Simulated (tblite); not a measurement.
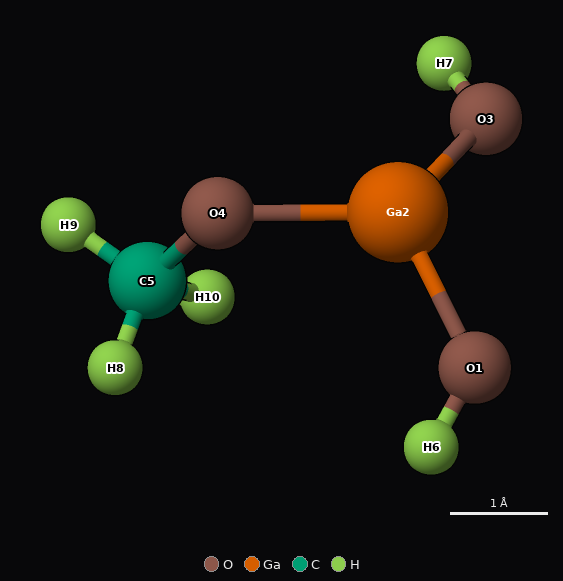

Fig. 1: The structure as given in the input (ball-and-stick view, seen at a tilt; atoms are numbered from 1 in the order of the input). Sticks mark near contacts.

## Geometry relaxation, with input and output: CH5GaO3

- system: CH5GaO3, SMILES C[O][Ga]([OH])[OH]
- method: GFN2-xTB geometry optimisation, gas phase (tblite 0.8.0)

The input
```
{"job": {"kind": "relax", "xc": "GFN2-xTB", "basis": "xTB"}, "charge": 0, "multiplicity": 1}
O     -0.037846    -0.678152    -1.367132
Ga     1.038738     0.260579    -0.129256
O      0.155951     1.042544     1.328407
O      2.735606    -0.477257     0.197392
C      2.952018    -1.662890     0.908540
H      0.166447    -1.525561    -1.757766
H      0.562994     1.179868     2.207137
H      3.083716    -2.461665     0.258316
H      3.805851    -1.554464     1.511162
H      2.116240    -1.838196     1.524739
```

The first line tells a small driver script what to run in tblite; the rest is the geometry in Å.

Machine: 1 CPU thread, shared host.

Command:
```bash
OMP_NUM_THREADS=1 python <driver script> task.json out
```

Output
```
step      E/eV     max force
  0    -493.25091    2.071
  1    -493.45062    1.393
  2    -493.59860    1.040
  3    -493.67752    0.804
  4    -493.75287    0.826
  5    -493.80908    0.631
  6    -493.83852    0.321
  7    -493.84500    0.221
  8    -493.85205    0.275
  9    -493.85923    0.465
 10    -493.86971    0.570
 11    -493.88278    0.497
 12    -493.89789    0.348
 13    -493.91275    0.322
 14    -493.92611    0.347
 15    -493.94008    0.433
 16    -493.95529    0.377
 17    -493.96924    0.342
 18    -493.98263    0.433
 19    -493.99849    0.627
 20    -494.01449    0.690
 21    -494.03268    0.275
 22    -494.03843    0.165
 23    -494.04153    0.151
 24    -494.04443    0.154
 25    -494.04777    0.185
 26    -494.05124    0.176
 27    -494.05581    0.226
 28    -494.06336    0.264
 29    -494.07484    0.274
 30    -494.08317    0.570
 31    -494.07732    0.537
 32    -494.09959    0.340
 33    -494.10632    0.281
 34    -494.11558    0.276
 35    -494.12155    0.300
 36    -494.12481    0.190
 37    -494.12636    0.119
 38    -494.12785    0.128
 39    -494.12992    0.186
 40    -494.13282    0.186
 41    -494.13617    0.172
 42    -494.13970    0.136
 43    -494.14172    0.137
 44    -494.14408    0.110
 45    -494.14594    0.114
 46    -494.14743    0.151
 47    -494.14808    0.162
 48    -494.14925    0.111
 49    -494.15054    0.127
 50    -494.15349    0.180
 51    -494.15558    0.117
 52    -494.15703    0.201
 53    -494.15908    0.158
 54    -494.16232    0.164
 55    -494.16465    0.252
 56    -494.16734    0.230
 57    -494.16945    0.192
 58    -494.17115    0.101
 59    -494.17238    0.126
 60    -494.17323    0.095
 61    -494.17371    0.088
 62    -494.17412    0.052
 63    -494.17431    0.028
 64    -494.17438    0.025
 65    -494.17445    0.024
 66    -494.17450    0.017
 67    -494.17455    0.018
 68    -494.17458    0.018
 69    -494.17461    0.023
 70    -494.17464    0.024
 71    -494.17468    0.021
 72    -494.17473    0.023
 73    -494.17479    0.020
 74    -494.17486    0.024
 75    -494.17494    0.031
 76    -494.17502    0.035
 77    -494.17511    0.032
 78    -494.17520    0.021
 79    -494.17526    0.023
 80    -494.17530    0.018
 81    -494.17532    0.008
```

Trajectory as extended XYZ (Å, eV, eV/Å), 11 of the 28 frames kept, from step=0 to step=81
```
10
Properties=species:S:1:pos:R:3:forces:R:3 step=0 energy=-493.25091
O    -0.0378   -0.6782   -1.3671    0.3330   1.1510   0.8250
Ga    1.0387    0.2606   -0.1293   -0.8020  -1.2320   0.6080
O     0.1560    1.0425    1.3284    0.6100  -0.2160  -0.4320
O     2.7356   -0.4773    0.1974   -0.1690   1.2400  -0.6930
C     2.9520   -1.6629    0.9085   -0.7990   1.0240   0.0150
H     0.1664   -1.5256   -1.7578    0.3600   0.0430   0.1060
H     0.5630    1.1799    2.2071   -0.0880  -0.1720  -0.9710
H     3.0837   -2.4617    0.2583    0.2430  -1.5740  -1.3240
H     3.8059   -1.5545    1.5112    1.3090   0.3570   0.8140
H     2.1162   -1.8382    1.5247   -0.9970  -0.6200   1.0530
10
Properties=species:S:1:pos:R:3:forces:R:3 step=9 energy=-493.85923
O    -0.0269   -0.5714   -1.2893    0.0350  -0.0460   0.0550
Ga    0.9788    0.0415   -0.0011   -0.4270   0.1680  -0.0740
O     0.1760    1.0141    1.2048    0.0210  -0.0410  -0.0230
O     2.6684   -0.4465    0.2047    0.0370   0.0540   0.0250
C     2.9276   -1.6463    0.9136    0.0970  -0.1250   0.0510
H     0.2317   -1.3994   -1.7004    0.0080   0.1470  -0.0620
H     0.6012    1.1609    2.0521    0.0280   0.0670  -0.1150
H     3.0763   -2.4701    0.2116    0.0570  -0.0540   0.0130
H     3.8369   -1.4922    1.4963    0.0760  -0.0250  -0.0090
H     2.1096   -1.9058    1.5892    0.0680  -0.1450   0.1390
10
Properties=species:S:1:pos:R:3:forces:R:3 step=15 energy=-493.94008
O    -0.1284   -0.5549   -1.2847    0.0190  -0.0610  -0.1550
Ga    0.8408    0.0363    0.0136    0.2970  -0.2930   0.1190
O     0.0794    1.0471    1.1830    0.0600   0.1670   0.1140
O     2.5451   -0.5024    0.3226   -0.2840   0.0310   0.0670
C     2.9704   -1.7028    0.9571   -0.1160   0.1290  -0.0410
H     0.2976   -1.2491   -1.7865   -0.0630  -0.0690  -0.2230
H     0.6819    1.2411    1.9016   -0.0610   0.1850   0.1700
H     3.1250   -2.4872    0.2191    0.0510  -0.1100  -0.1100
H     3.9141   -1.4851    1.4564    0.0920   0.0510  -0.0100
H     2.2538   -2.0583    1.6992    0.0060  -0.0300   0.0680
10
Properties=species:S:1:pos:R:3:forces:R:3 step=24 energy=-494.04443
O    -0.1588   -0.5709   -1.3380   -0.0040   0.0090   0.0200
Ga    0.6778   -0.1174    0.1195    0.1380   0.0340  -0.0610
O     0.0773    1.1426    1.1548   -0.0510   0.0530  -0.0630
O     2.3140   -0.6204    0.5565    0.0050  -0.0800   0.1140
C     3.0103   -1.7697    1.0052   -0.0700   0.1020  -0.0040
H     0.3140   -1.0722   -2.0053   -0.0260  -0.0020   0.0690
H     0.7140    1.4540    1.8024   -0.0510  -0.0370  -0.0080
H     3.1668   -2.4911    0.2020   -0.0550  -0.0320  -0.0620
H     3.9843   -1.4192    1.3540    0.0130  -0.0070   0.0240
H     2.4800   -2.2509    1.8305    0.1010  -0.0400  -0.0280
10
Properties=species:S:1:pos:R:3:forces:R:3 step=33 energy=-494.10632
O    -0.1483   -0.5673   -1.3161    0.0600  -0.0130  -0.0170
Ga    0.7048   -0.1274    0.1297   -0.0100   0.0480   0.0070
O     0.0813    1.2468    0.9853    0.0470   0.0310   0.0010
O     2.1239   -0.7592    0.9416   -0.0730   0.0700   0.0140
C     3.0430   -1.8226    1.0305   -0.0180  -0.0090   0.1370
H     0.2732   -0.9659   -2.0770   -0.0020  -0.0600   0.0380
H     0.6119    1.5562    1.7226   -0.0500  -0.0610  -0.0170
H     3.0943   -2.4480    0.1341    0.0300   0.1690   0.0070
H     4.0126   -1.3742    1.2512    0.1640  -0.0280  -0.2270
H     2.7830   -2.4536    1.8795   -0.1490  -0.1480   0.0570
10
Properties=species:S:1:pos:R:3:forces:R:3 step=42 energy=-494.13970
O    -0.0650   -0.5640   -1.3083    0.0090  -0.0070  -0.0940
Ga    0.7598   -0.0655    0.1281   -0.0240  -0.0280  -0.0130
O     0.1038    1.3212    0.9378    0.0800  -0.0390   0.1010
O     2.1338   -0.7174    1.0136    0.0510   0.0020   0.1260
C     3.0315   -1.8072    1.0266   -0.0420  -0.0100  -0.0350
H     0.2624   -1.0998   -2.0310    0.0410   0.0010   0.1200
H     0.5236    1.4923    1.7856   -0.0550   0.0320  -0.0840
H     3.0136   -2.3730    0.0939    0.0560  -0.0080  -0.0650
H     4.0398   -1.4128    1.1920   -0.0780  -0.0140  -0.0600
H     2.7763   -2.4890    1.8433   -0.0380   0.0720   0.0040
10
Properties=species:S:1:pos:R:3:forces:R:3 step=48 energy=-494.14925
O    -0.0185   -0.5499   -1.3251    0.0310   0.0370   0.0410
Ga    0.7749   -0.0475    0.1332   -0.0260   0.0400   0.0060
O     0.1179    1.3423    0.9386   -0.0280  -0.0840  -0.0460
O     2.1656   -0.6695    1.0342   -0.0760  -0.0120  -0.0520
C     3.0135   -1.7951    1.0058    0.0100  -0.0080   0.0060
H     0.2917   -1.1962   -1.9567    0.0570  -0.0430   0.0240
H     0.4845    1.4569    1.8161    0.0270   0.0920   0.0560
H     2.9782   -2.3370    0.0583   -0.0410  -0.0220  -0.0280
H     4.0363   -1.4450    1.1614    0.0310   0.0230   0.0170
H     2.7357   -2.4741    1.8158    0.0150  -0.0230  -0.0240
10
Properties=species:S:1:pos:R:3:forces:R:3 step=57 energy=-494.16945
O     0.0844   -0.5264   -1.3429    0.1090  -0.1460  -0.0610
Ga    0.7673   -0.0321    0.1773   -0.0500   0.0170   0.0090
O     0.0718    1.3483    0.9548   -0.0370   0.0070  -0.0410
O     2.0883   -0.7372    1.1103   -0.0010   0.0040   0.0600
C     2.9921   -1.8119    0.9732   -0.0130  -0.0040  -0.0010
H     0.4080   -1.2817   -1.8416   -0.0530   0.1460   0.1120
H     0.4508    1.5970    1.7990    0.0260  -0.0150   0.0110
H     2.9052   -2.3070    0.0032    0.0520  -0.0470  -0.0090
H     4.0053   -1.4178    1.0847    0.0100  -0.0140  -0.0400
H     2.8065   -2.5464    1.7634   -0.0440   0.0530  -0.0410
10
Properties=species:S:1:pos:R:3:forces:R:3 step=66 energy=-494.17450
O     0.1661   -0.5316   -1.3421    0.0020  -0.0160   0.0050
Ga    0.7677   -0.0104    0.2017   -0.0070  -0.0110  -0.0110
O     0.0462    1.3682    0.9567    0.0050  -0.0020   0.0040
O     2.0796   -0.7335    1.1406    0.0160   0.0040   0.0030
C     2.9740   -1.8088    0.9471   -0.0110   0.0030   0.0030
H     0.4625   -1.3431   -1.7544    0.0060   0.0140   0.0000
H     0.4274    1.6148    1.8014   -0.0030   0.0060   0.0010
H     2.8664   -2.2868   -0.0310   -0.0060   0.0080  -0.0010
H     3.9940   -1.4269    1.0381   -0.0040  -0.0060  -0.0030
H     2.7958   -2.5570    1.7235    0.0030   0.0000  -0.0010
10
Properties=species:S:1:pos:R:3:forces:R:3 step=72 energy=-494.17473
O     0.1729   -0.5390   -1.3404   -0.0150   0.0050   0.0090
Ga    0.7668   -0.0102    0.2032    0.0140   0.0020   0.0180
O     0.0467    1.3693    0.9587   -0.0070  -0.0010  -0.0040
O     2.0866   -0.7238    1.1414   -0.0010  -0.0020   0.0060
C     2.9705   -1.8068    0.9444   -0.0030   0.0070  -0.0060
H     0.4733   -1.3507   -1.7484    0.0130  -0.0050  -0.0080
H     0.4232    1.6156    1.8058    0.0010  -0.0020  -0.0080
H     2.8555   -2.2792   -0.0353    0.0010  -0.0090  -0.0040
H     3.9937   -1.4338    1.0332    0.0060   0.0010  -0.0030
H     2.7905   -2.5566    1.7189   -0.0100   0.0040  -0.0010
10
Properties=species:S:1:pos:R:3:forces:R:3 step=81 energy=-494.17532
O     0.1595   -0.5614   -1.3195   -0.0050  -0.0010  -0.0030
Ga    0.7642   -0.0141    0.2132    0.0000   0.0060   0.0050
O     0.0340    1.3632    0.9626    0.0050   0.0010  -0.0040
O     2.0988   -0.7117    1.1425    0.0010  -0.0020  -0.0030
C     2.9674   -1.8062    0.9415    0.0010   0.0000  -0.0010
H     0.5091   -1.3365   -1.7587    0.0030   0.0010   0.0030
H     0.4281    1.6285    1.7956   -0.0070   0.0010   0.0020
H     2.8430   -2.2767   -0.0383    0.0020  -0.0050   0.0010
H     3.9958   -1.4462    1.0267    0.0010   0.0000  -0.0010
H     2.7798   -2.5541    1.7159    0.0000   0.0000  -0.0010
```

Results in brief

```tsv
quantity	value
outcome	converged
total energy	−494.1753 eV
wall time	1.2 s
peak memory	0.17 GiB
```

Hardware: one thread of Arm Neoverse N1. The machine was shared with other jobs.
